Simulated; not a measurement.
**C2H10OSi2: nudged elastic band (part 2 of 2)**

C2H10OSi2; RKS LDA/STO-3G. It belongs to a series of runs on one base structure; here: band between the two ends.

Geometry of the input (Å):
```
C  -2.3024  -0.6248  -1.0066
C  -0.9335  -0.6153  -0.2934
O  0.0328  0.0089  -1.1812
Si 1.5764  0.0109  -0.4096
Si 1.6650  1.1925  1.5052
H  -2.2406  -1.2005  -1.9434
H  -3.0655  -1.0835  -0.3576
H  -2.6133  0.4038  -1.2477
H  -0.6562  -1.6688  -0.0311
H  -1.0375  -0.0664  0.6782
H  1.9863  -1.3634  -0.1328
H  2.4701  0.5636  -1.4112
H  1.2835  2.5764  1.3044
H  0.7964  0.6382  2.5254
H  3.0167  1.1778  2.0306
```

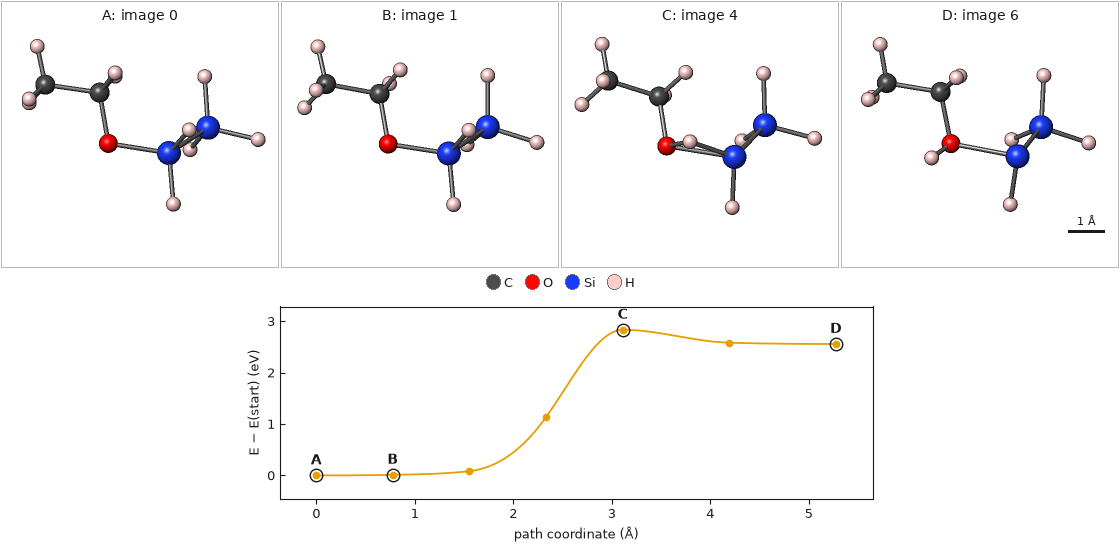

*Images of the last band (counted from 0; ball-and-stick, seen at a tilt) above the energy along the path; the line is a cubic interpolation that uses the forces.*

The highest image is number 4, 2.834 eV above the start and 0.276 eV above the end (the climbing image); the end lies 2.558 eV above the start. The path is 5.28 Å long. The band converged in 24 iterations.

```
Total energy: -19698.53739631 eV, -723.9078971663 hartree
Atom 0 at    -2.171813    -0.736367    -0.944269 Å, force    -0.002873    -0.000227    -0.001379 eV/Å
Atom 1 at    -0.865730    -0.331700    -0.238504 Å, force     0.001856    -0.000880     0.019239 eV/Å
Atom 2 at     0.188304    -0.076989    -1.238950 Å, force     0.000856     0.009600    -0.020956 eV/Å
Atom 3 at     1.902679    -0.197206    -0.357383 Å, force     0.003950    -0.006096     0.012328 eV/Å
Atom 4 at     1.655880     0.955131     1.577062 Å, force    -0.001128     0.003673    -0.006464 eV/Å
Atom 5 at    -2.033143    -1.673470    -1.506499 Å, force    -0.001717     0.000124    -0.000492 eV/Å
Atom 6 at    -2.966692    -0.888411    -0.196247 Å, force    -0.002155     0.001296    -0.001563 eV/Å
Atom 7 at    -2.491041     0.051833    -1.644143 Å, force     0.000773     0.001420    -0.000328 eV/Å
Atom 8 at    -0.543753    -1.130044     0.471437 Å, force     0.001697     0.000347    -0.004158 eV/Å
Atom 9 at    -1.012166     0.600393     0.354414 Å, force    -0.001735    -0.003625     0.001157 eV/Å
Atom 10 at     0.881585    -1.122538    -1.225376 Å, force     0.001134    -0.005260     0.001638 eV/Å
Atom 11 at     2.563417     0.818063    -1.193259 Å, force    -0.001589     0.001132     0.001415 eV/Å
Atom 12 at     1.111445     2.294028     1.420140 Å, force    -0.002306    -0.001644     0.000721 eV/Å
Atom 13 at     0.807310     0.277597     2.539395 Å, force     0.002190    -0.002391     0.000045 eV/Å
Atom 14 at     2.951718     1.108981     2.211384 Å, force     0.001045     0.002531    -0.001203 eV/Å
Dipole moment:    -0.333302    -0.199727    -0.009539 e Å
this run last wrote the band of iteration 24 to [file]
```

## The last band as extended XYZ (Å, eV, eV/Å)
```
15
Properties=species:S:1:pos:R:3:forces:R:3 image=0 energy=-19701.37137
C    -2.3024   -0.6248   -1.0066   -0.0112   0.0023  -0.0030
C    -0.9335   -0.6153   -0.2934    0.0009  -0.0031   0.0066
O     0.0328    0.0089   -1.1812    0.0100   0.0041   0.0000
Si    1.5764    0.0109   -0.4096   -0.0013  -0.0026   0.0001
Si    1.6650    1.1925    1.5052   -0.0068   0.0034  -0.0006
H    -2.2406   -1.2005   -1.9434    0.0013   0.0024   0.0020
H    -3.0655   -1.0835   -0.3576    0.0041   0.0001  -0.0025
H    -2.6133    0.4038   -1.2477    0.0014  -0.0051   0.0015
H    -0.6562   -1.6688   -0.0311   -0.0011   0.0005  -0.0008
H    -1.0375   -0.0664    0.6782    0.0016   0.0021  -0.0008
H     1.9863   -1.3634   -0.1328   -0.0008  -0.0009  -0.0019
H     2.4701    0.5636   -1.4112    0.0001  -0.0021  -0.0007
H     1.2835    2.5764    1.3044    0.0002  -0.0037   0.0038
H     0.7964    0.6382    2.5254    0.0041   0.0020  -0.0007
H     3.0167    1.1778    2.0306   -0.0023   0.0006  -0.0029
15
Properties=species:S:1:pos:R:3:forces:R:3 image=1 energy=-19701.35958
C    -2.2890   -0.6635   -1.0149   -0.0016   0.0034  -0.0015
C    -0.9543   -0.4615   -0.2663   -0.0037  -0.0096   0.0037
O     0.0273    0.0423   -1.2125    0.0022  -0.0041  -0.0025
Si    1.5786    0.0222   -0.4561    0.0016  -0.0010   0.0049
Si    1.6713    1.0886    1.5243   -0.0001   0.0057  -0.0020
H    -2.1793   -1.4413   -1.7866   -0.0063   0.0094  -0.0104
H    -3.0760   -0.9727   -0.3089   -0.0022  -0.0014  -0.0034
H    -2.5972    0.2739   -1.5034   -0.0005   0.0100   0.0070
H    -0.6558   -1.4368    0.1964   -0.0024  -0.0137  -0.0084
H    -1.1184    0.2516    0.5832    0.0038  -0.0137   0.0047
H     1.9919   -1.3640   -0.2533    0.0055   0.0011   0.0105
H     2.4639    0.6206   -1.4389   -0.0019  -0.0032  -0.0010
H     1.1525    2.4395    1.4450    0.0003   0.0050  -0.0006
H     0.9168    0.3831    2.5417    0.0034   0.0067   0.0029
H     3.0458    1.1675    1.9795    0.0019   0.0055  -0.0041
15
Properties=species:S:1:pos:R:3:forces:R:3 image=2 energy=-19701.28831
C    -2.2417   -0.7132   -0.9722   -0.0225   0.0120  -0.0118
C    -0.9478   -0.2829   -0.2525   -0.0287  -0.0042   0.0014
O     0.0069    0.1982   -1.2418   -0.0180   0.0054  -0.0041
Si    1.5708    0.0422   -0.5240   -0.0236   0.0212  -0.0084
Si    1.6612    0.9523    1.5371    0.0036   0.0133  -0.0130
H    -2.0624   -1.6213   -1.5687   -0.0179   0.0222  -0.0287
H    -3.0300   -0.9249   -0.2326   -0.0252  -0.0045  -0.0180
H    -2.5855    0.0879   -1.6442   -0.0268   0.0226  -0.0015
H    -0.5763   -1.1558    0.3417   -0.0193  -0.0156  -0.0296
H    -1.1882    0.5197    0.4921   -0.0341  -0.0226   0.0205
H     1.8549   -1.3890   -0.5130    0.1880   0.0033   0.1800
H     2.4997    0.6941   -1.4294   -0.0277  -0.0197  -0.0613
H     1.1382    2.3032    1.4867    0.0117   0.0144   0.0367
H     0.8639    0.2130    2.4965    0.0201  -0.0197  -0.0189
H     3.0141    1.0258    2.0535    0.0203  -0.0280  -0.0433
15
Properties=species:S:1:pos:R:3:forces:R:3 image=3 energy=-19700.23679
C    -2.1816   -0.7309   -0.9406   -0.0448   0.0497  -0.0125
C    -0.8805   -0.2747   -0.2477   -0.0589   0.2454  -0.0353
O     0.0575    0.1987   -1.2456   -0.5106   1.0852  -0.0274
Si    1.6292   -0.0401   -0.4965   -1.1078   0.5788  -0.5245
Si    1.6527    0.9110    1.5749   -0.0176  -0.1789  -0.0012
H    -2.0218   -1.6644   -1.5042    0.0348   0.0521   0.0087
H    -2.9698   -0.9034   -0.1910   -0.0284   0.0017  -0.0115
H    -2.5160    0.0490   -1.6409   -0.0708   0.0110  -0.0300
H    -0.5227   -1.1187    0.4063    0.0532   0.0679  -0.2506
H    -1.0976    0.5746    0.4449   -0.3360  -0.0754   0.3346
H     1.3595   -1.3786   -0.9872    1.9287  -1.0769   1.0035
H     2.5762    0.7492   -1.2692    0.0916  -0.3607  -0.2793
H     1.1146    2.2544    1.4086    0.0385  -0.1560  -0.0750
H     0.8129    0.2440    2.5460   -0.0147  -0.1035   0.0354
H     2.9656    1.0792    2.1712    0.0428  -0.1405  -0.1349
15
Properties=species:S:1:pos:R:3:forces:R:3 image=4 energy=-19698.53737
C    -2.1718   -0.7364   -0.9443   -0.0029  -0.0002  -0.0014
C    -0.8657   -0.3317   -0.2385    0.0019  -0.0009   0.0192
O     0.1883   -0.0770   -1.2389    0.0009   0.0096  -0.0210
Si    1.9027   -0.1972   -0.3574    0.0040  -0.0061   0.0123
Si    1.6559    0.9551    1.5771   -0.0011   0.0037  -0.0065
H    -2.0331   -1.6735   -1.5065   -0.0017   0.0001  -0.0005
H    -2.9667   -0.8884   -0.1962   -0.0022   0.0013  -0.0016
H    -2.4910    0.0518   -1.6441    0.0008   0.0014  -0.0003
H    -0.5438   -1.1300    0.4714    0.0017   0.0003  -0.0042
H    -1.0122    0.6004    0.3544   -0.0017  -0.0036   0.0012
H     0.8816   -1.1225   -1.2254    0.0011  -0.0053   0.0016
H     2.5634    0.8181   -1.1933   -0.0016   0.0011   0.0014
H     1.1114    2.2940    1.4201   -0.0023  -0.0016   0.0007
H     0.8073    0.2776    2.5394    0.0022  -0.0024   0.0000
H     2.9517    1.1090    2.2114    0.0010   0.0025  -0.0012
15
Properties=species:S:1:pos:R:3:forces:R:3 image=5 energy=-19698.78899
C    -2.1024   -0.7063   -0.9513    0.0021  -0.0019  -0.0014
C    -0.8204   -0.4593   -0.1488   -0.0062  -0.0105   0.0214
O     0.3083   -0.1075   -1.0495    0.0118   0.0084   0.0034
Si    2.0637   -0.4215   -0.2098    0.0067  -0.0389   0.0055
Si    1.6499    1.0037    1.5374    0.0217   0.0318  -0.0269
H    -1.9913   -1.5843   -1.6100    0.0029   0.0059  -0.0037
H    -2.9308   -0.9039   -0.2514    0.0015   0.0006  -0.0044
H    -2.3600    0.1740   -1.5618    0.0085   0.0084   0.0055
H    -0.5354   -1.3499    0.4602    0.0055  -0.0115  -0.0040
H    -0.9138    0.4128    0.5330    0.0081  -0.0092   0.0090
H     0.2999   -0.8712   -1.7375   -0.0313   0.0167  -0.0325
H     2.5823    0.7095   -1.0369    0.0071  -0.0053   0.0048
H     1.0754    2.3115    1.2495   -0.0131  -0.0055  -0.0071
H     0.7699    0.4527    2.5545   -0.0212  -0.0057   0.0297
H     2.8825    1.2892    2.2516   -0.0041   0.0166   0.0007
15
Properties=species:S:1:pos:R:3:forces:R:3 image=6 energy=-19698.81341
C    -2.1022   -0.6221   -0.9435   -0.0002  -0.0028  -0.0020
C    -0.8053   -0.6717   -0.1295    0.0040  -0.0006  -0.0004
O     0.3305   -0.1366   -0.9231   -0.0027   0.0058   0.0011
Si    2.0380   -0.5360   -0.0404    0.0037   0.0146   0.0059
Si    1.6280    1.1199    1.4960    0.0088   0.0021   0.0179
H    -2.0340   -1.2690   -1.8344   -0.0003  -0.0018  -0.0018
H    -2.9346   -0.9830   -0.3178   -0.0024  -0.0001   0.0029
H    -2.3220    0.4095   -1.2619    0.0005   0.0025  -0.0003
H    -0.5580   -1.7060    0.2087   -0.0041   0.0004  -0.0008
H    -0.8455   -0.0136    0.7655    0.0008   0.0018   0.0024
H     0.3272   -0.7257   -1.7650   -0.0002  -0.0065  -0.0084
H     2.6462    0.4667   -0.9678   -0.0010  -0.0062  -0.0088
H     1.0282    2.3493    0.9929    0.0044  -0.0148   0.0057
H     0.7388    0.7215    2.5783    0.0066   0.0085  -0.0083
H     2.8427    1.5462    2.1713   -0.0179  -0.0028  -0.0051
```

## Summary

| quantity | value |
| --- | --- |
| outcome | converged |
| highest image above the start | 2.834 eV |
| highest image above the end | 0.276 eV |
| wall time | 3.9 min |
| peak memory | 0.1 GiB |

Whether the highest image is a saddle point, and of what order, was not checked.

Hardware used: one thread of Arm Neoverse V2. The host was shared with other jobs. The program was a development build.
